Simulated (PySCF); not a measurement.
## Run report: CH7BGeSi, EPR calculation

System: CH7BGeSi, multiplicity 3.
Method: UKS B3LYP, IGLO-III on B C Si, def2-TZVP-core on Ge, pcH-1 on H, non-relativistic, mean-field spin-orbit, GIAO (PySCF 2.14.0).

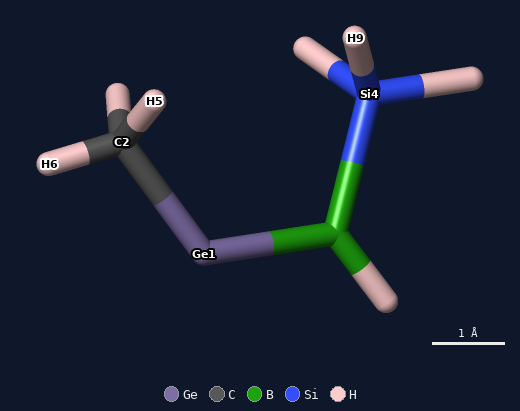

**Figure 1.** The structure (stick view, seen at a tilt; atoms are numbered from 1 in the order of the input). Sticks mark near contacts. Bond lengths as drawn: B–Ge 1.99 Å, B–H 1.21 Å, B–Si 2.01 Å, C–Ge 1.97 Å, C–H 1.10 Å and H–Si 1.50 Å.

**Key numbers**

```csv
quantity,value
outcome,converged
total energy,−2433.701386 hartree
⟨S²⟩,2.003
isotropic g,2.0015
hardware,"1 CPU thread, shared host"
wall time,2.2 min
peak memory,1.1 GiB
```

**Input file**
```
{"job": {"kind": "epr"}, "charge": 0, "multiplicity": 3}
Ge    -0.991875    -0.777856     1.278351
C     -2.080993     0.098912    -0.111812
B      0.996138    -0.727703     1.165494
Si     1.690578     0.251592    -0.451981
H     -1.916782     1.187257    -0.063528
H     -3.151970    -0.108534     0.015741
H     -1.756673    -0.260682    -1.101618
H      1.673510    -1.257280     2.010687
H      1.101058     1.629175    -0.546636
H      1.287465    -0.458800    -1.712359
H      3.182315     0.395648    -0.472226
```

The first line tells a small driver script what to run in PySCF; the rest is the geometry in Å.

Launched with:
```bash
OMP_NUM_THREADS=1 python <driver script> task.json out
```

**Output**
```
UKS, coarse grid
  cycle   1  E = -2433.58607943  |g| = 1.35e+00
  cycle   2  E = -2433.45443105  |g| = 9.96e-01
  cycle   3  E = -2433.62640957  |g| = 4.53e-01
  cycle   4  E = -2433.69420607  |g| = 9.65e-02
  cycle   5  E = -2433.70047443  |g| = 3.54e-02
  cycle   6  E = -2433.70133260  |g| = 8.50e-03
  cycle   7  E = -2433.70137440  |g| = 2.07e-03
  cycle   8  E = -2433.70137997  |g| = 8.98e-04
UKS, final grid
  cycle   1  E = -2433.70138574  |g| = 7.29e-04
  cycle   2  E = -2433.70138579  |g| = 8.09e-04
  cycle   3  E = -2433.70138619  |g| = 1.58e-04
  cycle   4  E = -2433.70138622  |g| = 9.55e-05
  cycle   5  E = -2433.70138624  |g| = 4.05e-05
  cycle   6  E = -2433.70138624  |g| = 1.57e-05
E = -2433.70138624 Eh   <S^2> = 2.0031 (exact 2.0000)
g shifts (ppm)      1          2          3
  rmc          -128       -128       -128
  gc             21         16        -21
  oz_so      -21565       5830      13676
  total      -21670       5720      13527
hyperfine (MHz)  atom isotope    a_iso     a_fc   dipolar eigenvalues
    0  73Ge     -58.26     -61.23    -19.19     -8.67     27.87
    1   13C      20.94      20.74     -3.78     -3.30      7.08
    2   11B      33.13      33.65    -15.41      4.02     11.38
    3  29Si     -23.77     -23.75     -7.78      3.58      4.20
    4    1H      20.76      20.74     -3.38     -0.47      3.84
    5    1H       4.64       4.66     -3.35     -2.42      5.77
    6    1H      23.42      23.40     -3.45     -0.10      3.55
    7    1H     -16.25     -16.11     -5.56     -3.28      8.84
    8    1H      12.74      12.75     -1.82     -0.86      2.68
    9    1H      16.75      16.76     -1.78     -0.83      2.61
   10    1H      22.48      22.48     -1.45     -0.72      2.17
zero-field splitting (cm-1)  D = 38.5955  E = 0.1227  (spin-spin 0.1192, spin-orbit 38.4955)
```

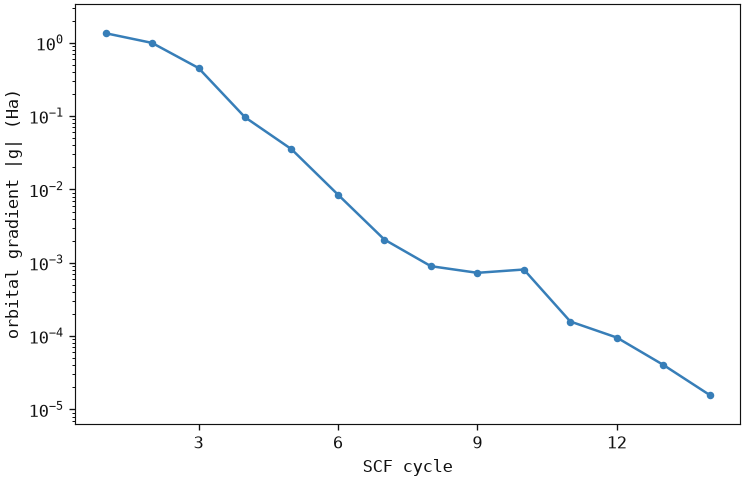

**Figure 2.** Convergence of the self-consistent field: orbital gradient |g| against the SCF cycle. All cycles printed in the log are drawn one after another.

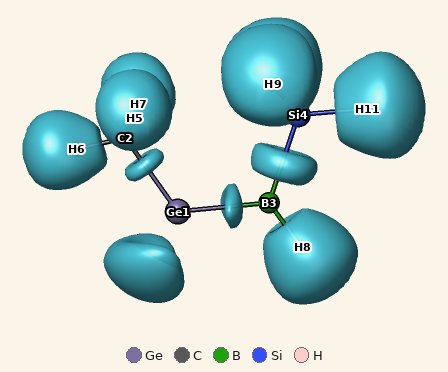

**Figure 3.** Isosurface of the electron localisation function at 0.8 (cyan), seen face on. Only the valence region is drawn (cores and ρ < 0.01 e/Å³ removed). Values along the shortest contacts: C–Ge (1.97 Å): the ELF peaks at about 0.90 in the valence shell of C, 0.7 Å from its nucleus, and is about 0.70 at the midpoint.

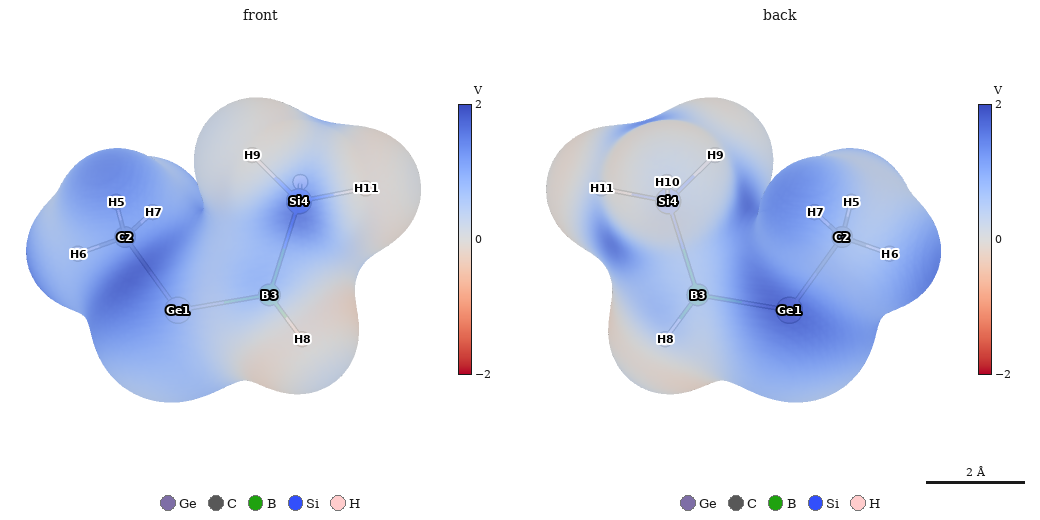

**Figure 4.** The electrostatic potential painted on the density surface at 0.004 e/bohr³, seen at a tilt and from behind; the colour scale runs from red (negative) to blue (positive). A positive charge is drawn to the negative regions and a negative charge to the positive ones.

Hardware used: one thread of Arm Neoverse V2. The machine was shared with other jobs.
